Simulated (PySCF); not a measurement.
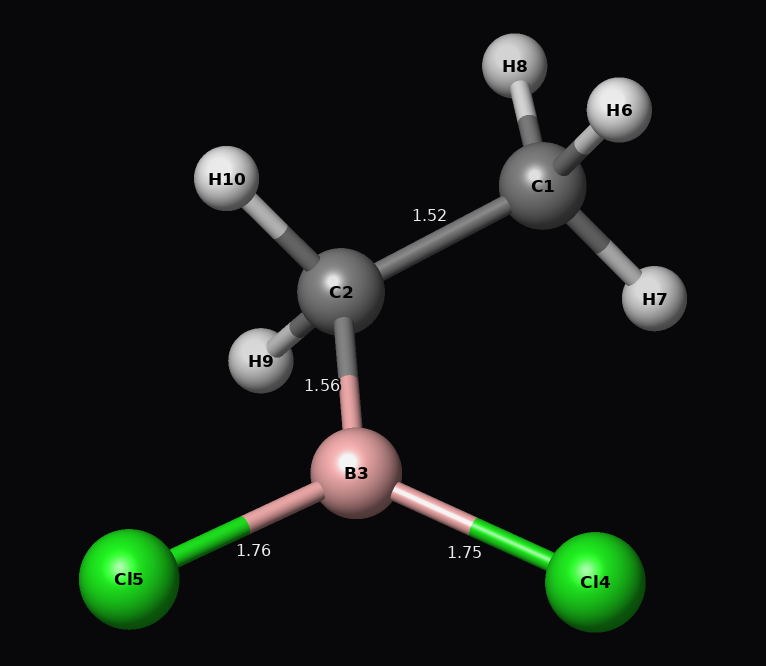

The numbers beside the sticks are distances in Å. Sticks don't show bond order. The computed structure is the end point of a PBE0-D3(BJ)/def2-SVP optimisation. No frequency run is at hand to confirm it as a minimum.

Q: Assign a bond order to each marked bond.

A: C1–C2 single; C2–B3 single; B3–Cl4 single; B3–Cl5 single.

Q: Give the structure as SMILES.

A: CCB(Cl)Cl

Timing: the PBE0-D3(BJ)/def2-SVP geometry optimisation behind this (10 atoms in its input) took 74 s on one thread of Intel Xeon Platinum 8488C, with a peak memory of 0.42 GiB. The host was shared with other jobs, which can slow a run.
